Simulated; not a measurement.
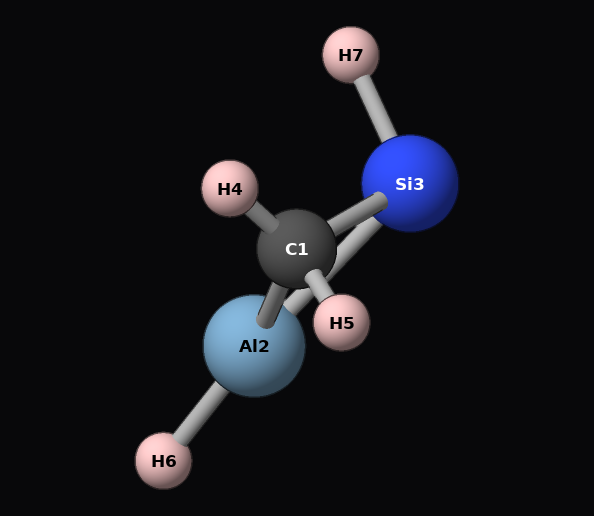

The questions are on Mulliken charges. Charge 0, doublet. Computed geometry: PBE0-D4/def2-TZVP optimisation. No frequency run is at hand to confirm it as a minimum. Level of theory: UKS PBE0-D4/def2-TZVP.

Question: Which atom carries the highest charge (most positive or least negative)?

Answer: Al2 (0.30 e).

Question: And the lowest?

Answer: C1 (−0.46 e).

List the Mulliken charges.

```tsv
atom	value (e)
C1	−0.46
Al2	0.30
Si3	−0.06
H4	0.15
H5	0.15
H6	−0.06
H7	−0.02
```

Mulliken values depend strongly on the basis set and can even reverse the polarity of a bond.

The PBE0-D4/def2-TZVP run behind this (7 atoms in its input) needed 32 s of wall time on 2 threads of Arm Neoverse V1. The host was shared, and the program was a development build.
